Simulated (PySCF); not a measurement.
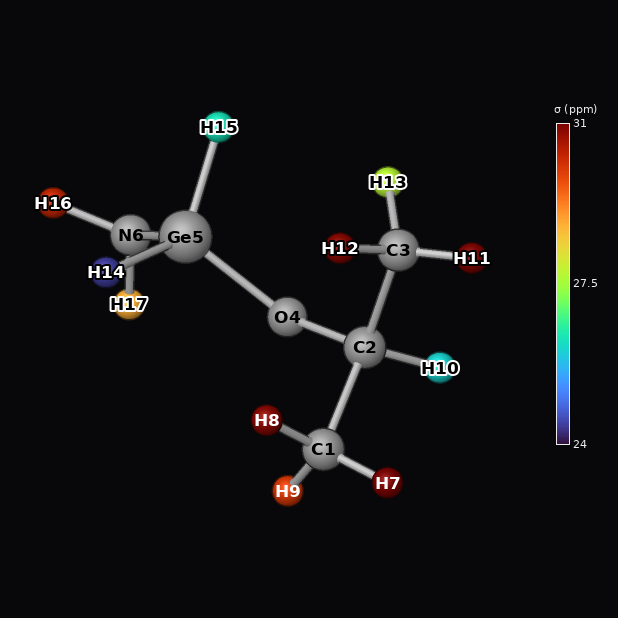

Atoms are coloured by their isotropic NMR shieldings (H only, the others grey). Geometry: a frame of a GFN2-xTB molecular-dynamics simulation, not a minimum. Properties computed with GIAO PBE0/pcSseg-1 NMR shielding, non-relativistic, gas phase (PySCF 2.14.0).

Give the isotropic NMR shieldings of the H atoms atom by atom.

| atom | σ (ppm) |
| --- | --- |
| H7 | 31.00 |
| H8 | 30.87 |
| H9 | 30.00 |
| H10 | 26.07 |
| H11 | 30.92 |
| H12 | 30.88 |
| H13 | 27.73 |
| H14 | 24.43 |
| H15 | 26.30 |
| H16 | 30.28 |
| H17 | 28.80 |

Time and hardware: the PBE0/pcSseg-1 NMR shielding run behind this (17 atoms in its input) took 68 s of wall time on one thread (processor not recorded).
